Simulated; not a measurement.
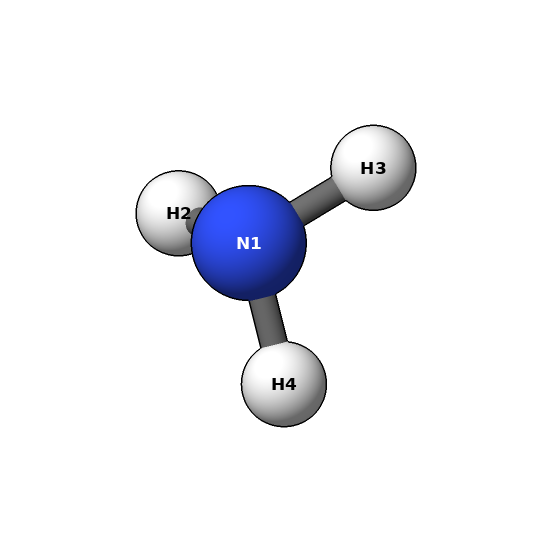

The questions are on Mulliken charges. The computed structure is the end point of a PBE0-D4/def2-TZVP optimisation. Method: RKS PBE0-D4/def2-TZVP.

List the Mulliken charges.

```json
{"atom": "N1", "value (e)": "−0.70"}
{"atom": "H2", "value (e)": "0.23"}
{"atom": "H3", "value (e)": "0.23"}
{"atom": "H4", "value (e)": "0.23"}
```

Mulliken values depend strongly on the basis set and can even reverse the polarity of a bond.

Time and hardware: the PBE0-D4/def2-TZVP relaxation behind this (4 atoms in its input) needed 0.7 s of wall time on 8 threads of Arm Neoverse V2. The host was shared, so the time is rough. The program was a development build.
